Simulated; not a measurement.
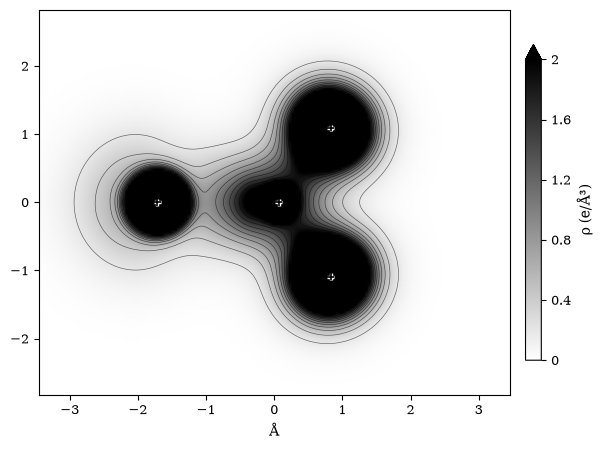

The total electron density on a plane through atoms (crosses mark nuclei in the plane).

All numbers below come from isolated molecule in a Gaussian basis; Kohn-Sham density functional theory, functional PBE0.

Candidates:
A. CF$_{2}$Si
B. CH$_{5}$B
C. CH$_{3}$NaO$_{2}$

Which system is this?

Answer. Candidate A: CF$_{2}$Si on the molecular plane, which holds C, F and Si. C–F (1.33 Å): ρ at the midpoint is about 2.4 e/Å³. C–Si (1.78 Å): the density is about 1 e/Å³ at the midpoint.

Time and hardware: 3 timed runs behind this took 1.8 to 6.9 s of wall time each, on one thread of Intel Xeon Platinum 8375C (Ice Lake) or Intel Xeon Platinum 8488C (Sapphire Rapids). Shared hosts; development build.
